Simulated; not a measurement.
The neptunium ion Np⁷⁰⁺ in the configuration [Ar] 3d4 6d1 (high spin). Level of theory: non-relativistic Kohn-Sham, TPSS, spin-polarised, spherical densities, point nucleus. Computed with the in-house radial solver.

```
Z 93
configuration [Ar] 3d4 6d1
relativity non-relativistic
functional tpss,tpss
spin polarised
nucleus point
```

Wanted: the radial spin density.

The curve integrates to 5 unpaired electrons, held by 3d (+4) and 6d (+1). Its largest value, 34.2 electrons/bohr, lies near r = 0.11 bohr. Regions of the opposite sign are negligible. At the nucleus the spin density is −22.5 bohr⁻³.

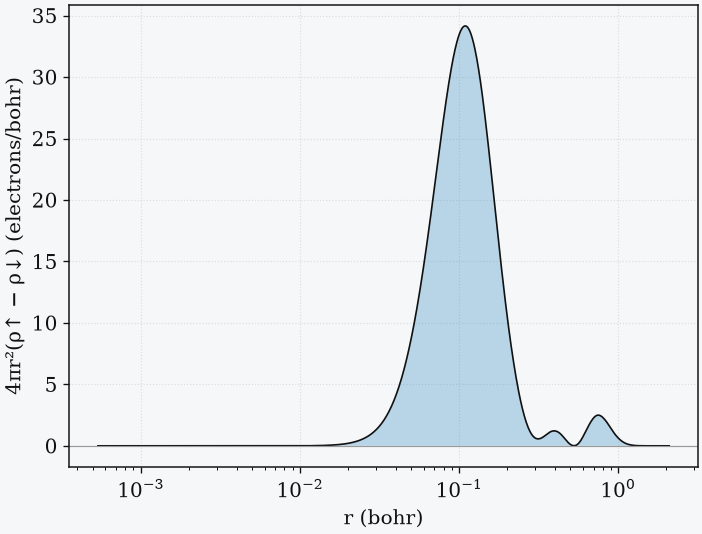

The run behind this took 0.15 s (wall time) on one thread (processor not recorded).
